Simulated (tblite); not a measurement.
# Geometry relaxation of C8H24S2Si4 (part 1 of 2)

- system: C8H24S2Si4, SMILES C[Si]1(C)S[Si](C)(C)[Si](C)(C)S[Si]1(C)C
- method: GFN2-xTB geometry optimisation, gas phase (tblite 0.8.0)

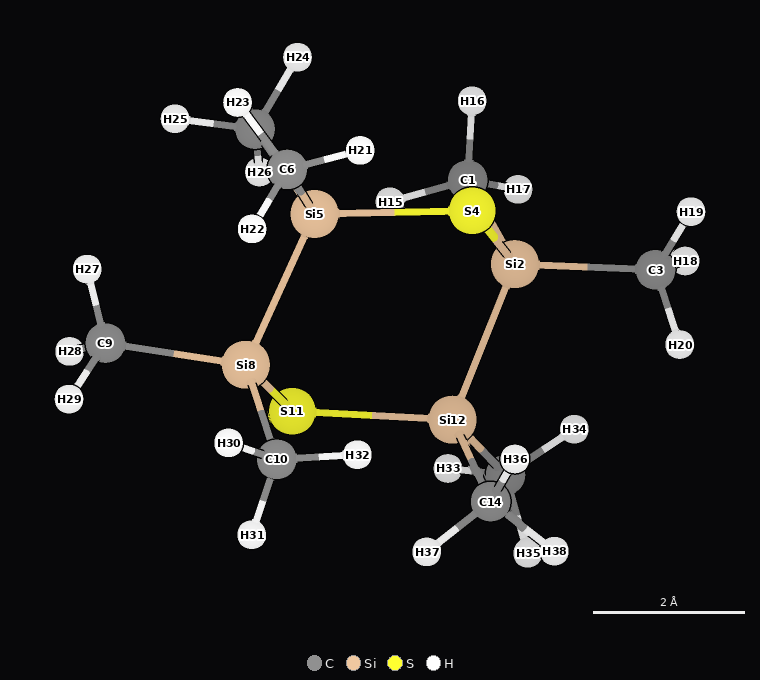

Figure 1. The structure as given in the input (ball-and-stick view, seen at a tilt; atoms are numbered from 1 in the order of the input). Bond lengths as drawn: C–H 1.09 to 1.13 Å, C–Si 1.85 to 1.89 Å, Si–Si 2.23 Å and S–Si 2.11 to 2.15 Å.

## Input
```
{"job": {"kind": "relax", "xc": "GFN2-xTB", "basis": "xTB"}, "charge": 0, "multiplicity": 1}
C     -1.906800    -2.187100    -1.342100
Si    -1.862900    -1.070000     0.166200
C     -3.410900    -1.314900     1.182000
S     -0.191400    -1.486300     1.439600
Si     1.646400    -1.066400     0.489800
C      3.011500    -1.422300     1.700600
C      1.784800    -2.159500    -1.036800
Si     1.771500     1.010200    -0.325700
C      3.375800     1.048500    -1.317600
C      1.920700     2.294000     0.997800
S      0.060400     1.325100    -1.595400
Si    -1.678600     1.078100    -0.393700
C     -3.254400     1.529100    -1.275400
C     -1.499700     2.193700     1.092200
H     -1.273200    -1.756700    -2.134200
H     -1.544400    -3.194300    -1.018600
H     -2.973000    -2.265100    -1.710900
H     -4.287600    -1.594200     0.536100
H     -3.290500    -2.091000     1.956000
H     -3.653200    -0.361100     1.686100
H      2.546800    -1.787300     2.641200
H      3.579300    -0.512000     1.960600
H      3.744600    -2.178000     1.358200
H      1.432300    -3.202800    -0.856900
H      2.824300    -2.089300    -1.408800
H      1.095600    -1.700800    -1.787800
H      3.998600     0.167000    -1.115600
H      3.196000     1.145400    -2.390200
H      4.009600     1.924300    -1.002300
H      2.973300     2.270700     1.368800
H      1.798700     3.296700     0.533400
H      1.189100     2.074000     1.780700
H     -3.075300     1.498800    -2.383200
H     -4.009800     0.760200    -0.970600
H     -3.578600     2.520200    -0.923600
H     -1.162100     1.667800     1.989800
H     -0.804400     3.014300     0.829900
H     -2.513000     2.661500     1.277200
```

The first line tells a small driver script what to run in tblite; the rest is the geometry in Å.

Machine: 2 CPU threads, shared host.

Command:
```bash
OMP_NUM_THREADS=2 python <driver script> task.json out
```

## Output
```
step      E/eV     max force
  0   -1164.15448    1.636
  1   -1164.55415    1.186
  2   -1164.75459    0.778
  3   -1164.85044    0.558
  4   -1165.01193    0.559
  5   -1165.06994    0.436
  6   -1165.10640    0.345
  7   -1165.12722    0.283
  8   -1165.14366    0.323
  9   -1165.15953    0.331
 10   -1165.17217    0.223
 11   -1165.18034    0.200
 12   -1165.18718    0.195
 13   -1165.19505    0.185
 14   -1165.20288    0.188
 15   -1165.20902    0.139
 16   -1165.21460    0.184
 17   -1165.22258    0.228
 18   -1165.23480    0.286
 19   -1165.24934    0.292
 20   -1165.26124    0.167
 21   -1165.26891    0.175
 22   -1165.27465    0.177
 23   -1165.28021    0.164
 24   -1165.28483    0.145
 25   -1165.28861    0.134
 26   -1165.29279    0.175
 27   -1165.29850    0.175
 28   -1165.30568    0.190
 29   -1165.31257    0.161
 30   -1165.31751    0.130
 31   -1165.32119    0.151
 32   -1165.32457    0.150
 33   -1165.32753    0.153
 34   -1165.33017    0.114
 35   -1165.33294    0.132
 36   -1165.33622    0.131
 37   -1165.33973    0.170
 38   -1165.34254    0.151
 39   -1165.34438    0.093
 40   -1165.34592    0.082
 41   -1165.34783    0.107
 42   -1165.35044    0.144
 43   -1165.35390    0.161
 44   -1165.35793    0.151
 45   -1165.36177    0.144
 46   -1165.36473    0.137
 47   -1165.36670    0.100
 48   -1165.36798    0.083
 49   -1165.36885    0.073
 50   -1165.36955    0.061
 51   -1165.37020    0.061
 52   -1165.37081    0.052
 53   -1165.37138    0.051
 54   -1165.37194    0.058
 55   -1165.37255    0.071
 56   -1165.37332    0.069
 57   -1165.37442    0.070
 58   -1165.37568    0.087
 59   -1165.37665    0.100
 60   -1165.37758    0.078
 61   -1165.37822    0.040
 62   -1165.37871    0.037
 63   -1165.37921    0.053
 64   -1165.37983    0.070
 65   -1165.38056    0.064
 66   -1165.38127    0.053
 67   -1165.38188    0.049
 68   -1165.38249    0.053
 69   -1165.38322    0.057
 70   -1165.38410    0.061
 71   -1165.38512    0.074
 72   -1165.38624    0.092
 73   -1165.38753    0.077
 74   -1165.38936    0.092
 75   -1165.39182    0.091
 76   -1165.39380    0.103
 77   -1165.39580    0.089
 78   -1165.39724    0.104
 79   -1165.39703    0.134
 80   -1165.39893    0.071
 81   -1165.39946    0.043
 82   -1165.40058    0.056
 83   -1165.40099    0.068
 84   -1165.40172    0.063
 85   -1165.40231    0.057
 86   -1165.40309    0.054
 87   -1165.40398    0.071
 88   -1165.40510    0.082
 89   -1165.40637    0.074
 90   -1165.40683    0.126
 91   -1165.40792    0.082
 92   -1165.40857    0.038
 93   -1165.40902    0.028
 94   -1165.40941    0.037
 95   -1165.40999    0.055
 96   -1165.41078    0.056
 97   -1165.41166    0.055
 98   -1165.41237    0.041
 99   -1165.41291    0.079
100   -1165.41349    0.053
101   -1165.41411    0.039
102   -1165.41461    0.035
103   -1165.41487    0.027
104   -1165.41537    0.029
105   -1165.41575    0.035
106   -1165.41620    0.054
107   -1165.41662    0.054
108   -1165.41701    0.034
109   -1165.41731    0.034
110   -1165.41760    0.028
111   -1165.41792    0.039
112   -1165.41826    0.035
113   -1165.41854    0.031
114   -1165.41876    0.028
115   -1165.41898    0.030
116   -1165.41924    0.035
117   -1165.41953    0.034
118   -1165.41978    0.030
119   -1165.42000    0.030
120   -1165.42023    0.034
121   -1165.42050    0.037
122   -1165.42077    0.033
123   -1165.42101    0.031
124   -1165.42128    0.038
125   -1165.42164    0.046
126   -1165.42213    0.062
127   -1165.42269    0.068
128   -1165.42339    0.061
129   -1165.42402    0.041
130   -1165.42440    0.040
131   -1165.42494    0.046
132   -1165.42539    0.051
133   -1165.42585    0.054
134   -1165.42652    0.060
135   -1165.42766    0.074
136   -1165.42864    0.068
137   -1165.42963    0.064
138   -1165.43024    0.050
139   -1165.42974    0.157
140   -1165.43088    0.041
141   -1165.43113    0.039
142   -1165.43143    0.030
143   -1165.43176    0.032
144   -1165.43187    0.022
145   -1165.43216    0.023
146   -1165.43246    0.037
147   -1165.43286    0.049
148   -1165.43327    0.043
149   -1165.43373    0.039
150   -1165.43409    0.073
151   -1165.43459    0.050
152   -1165.43507    0.035
153   -1165.43579    0.032
154   -1165.43629    0.035
155   -1165.43699    0.032
156   -1165.43748    0.041
157   -1165.43773    0.044
158   -1165.43807    0.033
159   -1165.43829    0.032
160   -1165.43855    0.028
161   -1165.43867    0.026
162   -1165.43880    0.015
163   -1165.43889    0.017
164   -1165.43899    0.019
165   -1165.43913    0.031
166   -1165.43931    0.033
167   -1165.43947    0.023
168   -1165.43961    0.020
169   -1165.43976    0.029
170   -1165.43999    0.043
171   -1165.44031    0.054
172   -1165.44063    0.046
173   -1165.44086    0.036
174   -1165.44100    0.025
175   -1165.44113    0.026
176   -1165.44128    0.026
177   -1165.44143    0.033
178   -1165.44157    0.026
179   -1165.44170    0.024
180   -1165.44182    0.018
181   -1165.44192    0.025
182   -1165.44201    0.024
183   -1165.44209    0.020
184   -1165.44217    0.021
185   -1165.44226    0.024
186   -1165.44236    0.026
187   -1165.44248    0.024
188   -1165.44261    0.029
189   -1165.44272    0.024
190   -1165.44281    0.022
191   -1165.44289    0.023
192   -1165.44296    0.018
193   -1165.44304    0.014
194   -1165.44311    0.016
195   -1165.44315    0.018
196   -1165.44318    0.013
197   -1165.44321    0.010
```

## Trajectory as extended XYZ (Å, eV, eV/Å), 6 of the 198 frames kept, from step=0 to step=197
```
38
Properties=species:S:1:pos:R:3:forces:R:3 step=0 energy=-1164.15448
C    -1.9068   -2.1871   -1.3421   -0.5590  -0.7820  -0.3180
Si   -1.8629   -1.0700    0.1662    0.0980  -0.5970  -0.0290
C    -3.4109   -1.3149    1.1820   -1.2400  -0.1930   0.4860
S    -0.1914   -1.4863    1.4396   -0.4570  -0.6650   1.2420
Si    1.6464   -1.0664    0.4898    0.0740  -0.5620  -0.4090
C     3.0115   -1.4223    1.7006    0.8350  -0.3640   1.3590
C     1.7848   -2.1595   -1.0368   -0.4810  -0.2740  -0.6230
Si    1.7715    1.0102   -0.3257    0.1610  -0.0180  -0.6320
C     3.3758    1.0485   -1.3176    1.0770   0.8450  -0.1250
C     1.9207    2.2940    0.9978    0.7740   1.1100   0.2680
S     0.0604    1.3251   -1.5954    0.3490   0.4660  -1.1100
Si   -1.6786    1.0781   -0.3937    0.3050   0.2410   0.1070
C    -3.2544    1.5291   -1.2754   -0.6150  -0.1430  -0.7460
C    -1.4997    2.1937    1.0922   -0.7060   1.3420   0.4320
H    -1.2732   -1.7567   -2.1342   -0.3650  -0.5570   0.2560
H    -1.5444   -3.1943   -1.0186   -0.3330   0.7200  -0.7490
H    -2.9730   -2.2651   -1.7109    1.3340  -0.0880   0.2260
H    -4.2876   -1.5942    0.5361    0.8550   0.2640   0.7040
H    -3.2905   -2.0910    1.9560   -0.1520   0.4120  -0.4010
H    -3.6532   -0.3611    1.6861   -0.0410  -0.6320  -0.1410
H     2.5468   -1.7873    2.6412    0.5050   0.1300  -0.5380
H     3.5793   -0.5120    1.9606   -0.2600  -0.4690  -0.1350
H     3.7446   -2.1780    1.3582   -0.5500   0.4400   0.1970
H     1.4323   -3.2028   -0.8569    0.6370   0.7690  -0.3400
H     2.8243   -2.0893   -1.4088   -0.7980  -0.4880   0.0000
H     1.0956   -1.7008   -1.7878    0.7140  -0.5690   0.3160
H     3.9986    0.1670   -1.1156   -0.3460   0.2610  -0.2500
H     3.1960    1.1454   -2.3902    0.1840  -0.1270   0.2440
H     4.0096    1.9243   -1.0023   -0.6700  -0.7430  -0.4180
H     2.9733    2.2707    1.3688   -1.0040   0.0280   0.1260
H     1.7987    3.2967    0.5334   -0.1980  -0.5060   0.7080
H     1.1891    2.0740    1.7807    0.5100   0.5800  -0.0300
H    -3.0753    1.4988   -2.3832   -0.6310   0.2100   1.1140
H    -4.0098    0.7602   -0.9706    0.4370   0.9110  -0.6030
H    -3.5786    2.5202   -0.9236   -0.0980  -0.4780  -0.6260
H    -1.1621    1.6678    1.9898   -0.1310   0.3310  -0.2280
H    -0.8044    3.0143    0.8299   -0.4130  -0.3680   0.4940
H    -2.5130    2.6615    1.2772    1.2000  -0.4360   0.1720
38
Properties=species:S:1:pos:R:3:forces:R:3 step=39 energy=-1165.34438
C    -1.8886   -2.2832   -1.2917   -0.0010   0.0210  -0.0110
Si   -1.8658   -1.0701    0.1864    0.0440   0.0040   0.0450
C    -3.3888   -1.4171    1.2769   -0.0040   0.0140   0.0110
S    -0.1977   -1.6017    1.5062   -0.0170  -0.0210  -0.0170
Si    1.6516   -1.1665    0.4261   -0.0240  -0.0010   0.0300
C     2.9883   -1.5687    1.7262    0.0020   0.0130   0.0140
C     1.8234   -2.3972   -1.0297   -0.0100   0.0190  -0.0050
Si    1.7898    1.0690   -0.2721   -0.0170  -0.0590  -0.0120
C     3.2627    1.2182   -1.4676    0.0410   0.0040  -0.0310
C     1.9988    2.4057    1.0786    0.0130  -0.0020   0.0170
S     0.0842    1.5954   -1.5403    0.0010   0.0320   0.0110
Si   -1.6986    1.2087   -0.3424   -0.0470  -0.0770   0.0230
C    -3.1302    1.7160   -1.4868   -0.0300   0.0090  -0.0300
C    -1.6534    2.3361    1.2027   -0.0120   0.0020   0.0160
H    -1.2278   -1.9474   -2.0848    0.0190   0.0050  -0.0170
H    -1.5779   -3.2836   -1.0007    0.0040   0.0280   0.0210
H    -2.8869   -2.3589   -1.7127   -0.0040   0.0210   0.0020
H    -4.2729   -1.6134    0.6775    0.0180   0.0230   0.0020
H    -3.2224   -2.2757    1.9200    0.0000   0.0010  -0.0130
H    -3.6025   -0.5668    1.9167   -0.0270  -0.0150   0.0350
H     2.5299   -1.9564    2.6304    0.0380   0.0040   0.0020
H     3.5527   -0.6802    1.9927    0.0200  -0.0220   0.0320
H     3.6934   -2.3114    1.3648   -0.0220   0.0230  -0.0010
H     1.5381   -3.4074   -0.7460   -0.0010   0.0290   0.0330
H     2.8502   -2.4322   -1.3824   -0.0020   0.0150   0.0050
H     1.2020   -2.1039   -1.8703   -0.0050   0.0150  -0.0090
H     3.9607    0.4008   -1.3191    0.0510  -0.0010  -0.0290
H     2.9227    1.1892   -2.4962    0.0300  -0.0140  -0.0480
H     3.8084    2.1452   -1.3273   -0.0050   0.0300  -0.0070
H     3.0093    2.3869    1.4758    0.0130  -0.0340   0.0200
H     1.8294    3.4020    0.6766   -0.0270  -0.0210  -0.0230
H     1.3175    2.2635    1.9109   -0.0180  -0.0240   0.0080
H    -2.8625    1.5421   -2.5230   -0.0270   0.0010  -0.0330
H    -4.0246    1.1411   -1.2691   -0.0180  -0.0070   0.0030
H    -3.3845    2.7654   -1.3852    0.0350   0.0450  -0.0040
H    -1.1626    1.8348    2.0320    0.0180  -0.0150   0.0040
H    -1.1210    3.2642    1.0125    0.0020  -0.0090  -0.0240
H    -2.6547    2.5978    1.5314   -0.0280  -0.0360  -0.0220
```

The GFN2-xTB geometry optimisation behind this (38 atoms in its input) took 6.2 s of wall time on 2 threads of AMD EPYC 9R45, with a peak memory of 0.19 GiB. The machine was shared with other jobs.
